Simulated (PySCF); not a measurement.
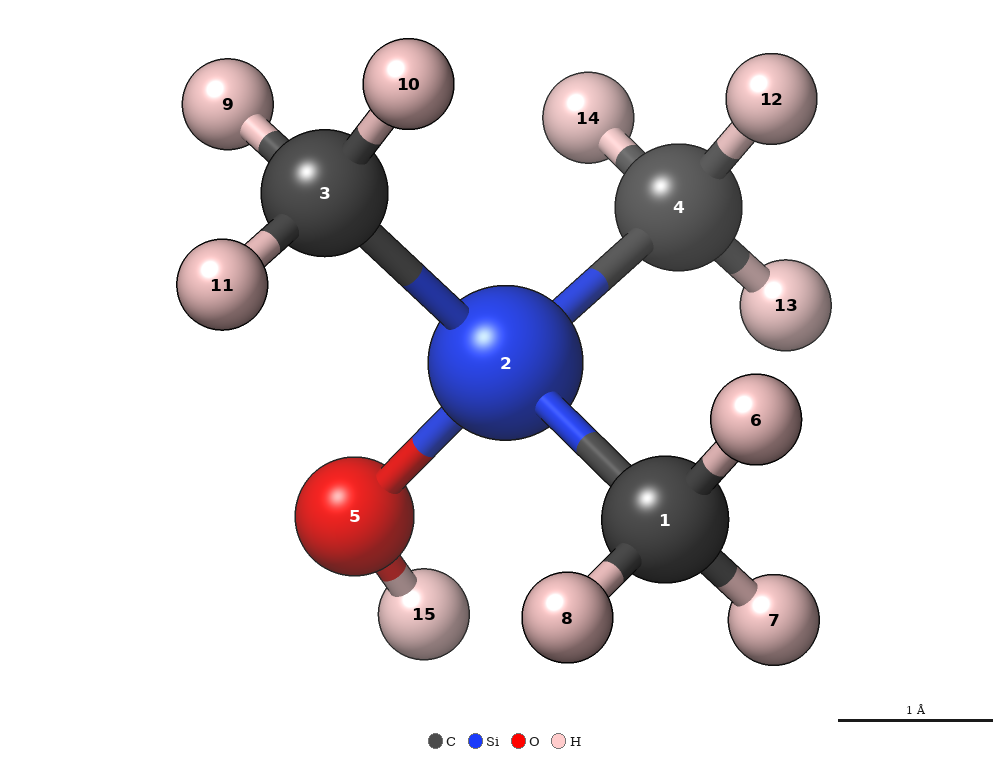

The geometry was computed by an optimisation with PBE0-D3(BJ)/def2-SVP. No frequency run is at hand to confirm it as a minimum.

Estimate the angles Si2–C1–H7, C1–Si2–C4, C1–Si2–C3, C3–Si2–O5, C1–Si2–O5, Si2–C3–H9, Si2–C3–H10, Si2–C3–H11, Si2–C1–H6, Si2–C4–H13, Si2–C1–H8, Si2–O5–H15.

```csv
angle,degrees
Si2–C1–H7,111.7
C1–Si2–C4,109.5
C1–Si2–C3,110.7
C3–Si2–O5,105.0
C1–Si2–O5,110.4
Si2–C3–H9,110.9
Si2–C3–H10,111.1
Si2–C3–H11,110.8
Si2–C1–H6,110.9
Si2–C4–H13,111.8
Si2–C1–H8,111.0
Si2–O5–H15,116.2
```

Cost: the PBE0-D3(BJ)/def2-SVP geometry optimisation behind this (15 atoms in its input) needed 34 s of wall time on one thread (processor not recorded).
